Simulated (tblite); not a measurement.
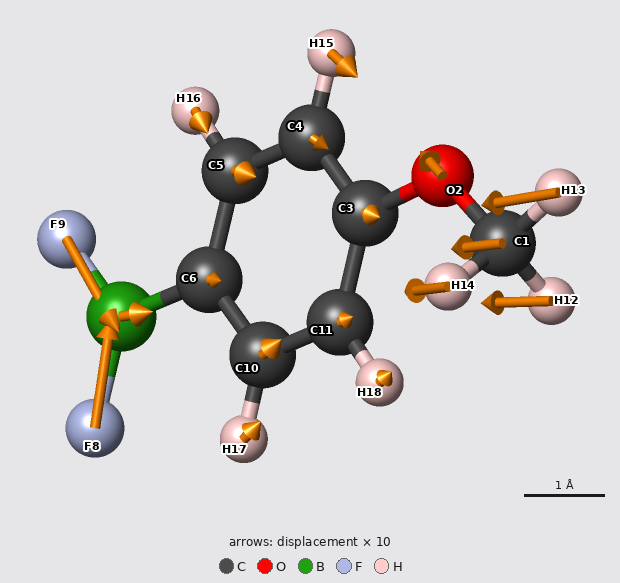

This is a relaxation of C₇H₇BF₂O. The starting structure is drawn; orange arrows show the displacements, 10 times their true length. The two geometries are superimposed by the best rigid fit.

The picture is a ball-and-stick view, seen from a free direction.

Method: GFN2-xTB geometry optimisation, gas phase (tblite 0.8.0). 

What happened in the run?

Over 31 geometry steps the energy falls by 0.728 eV. An F atom moves most after the best rigid fit: 0.16 Å. By element the largest moves are F 0.16 Å, H 0.13 Å, C 0.09 Å, O 0.06 Å, B 0.05 Å. Among the contacts that change: B–F 1.446 → 1.323 Å, C–O 1.418 → 1.353 Å, C–H 1.125 → 1.089 Å, B–C 1.577 → 1.545 Å. Bond angles that change, for instance: F–B–F 118.7° → 113.6°, C–O–C 124.0° → 119.0°, O–C–C 121.9° → 125.1°.

Time and hardware: the GFN2-xTB geometry optimisation behind this (18 atoms in its input) took 0.18 s on one thread of Arm Neoverse V2, with a peak memory of 0.18 GiB. The host was shared, so the time is rough.
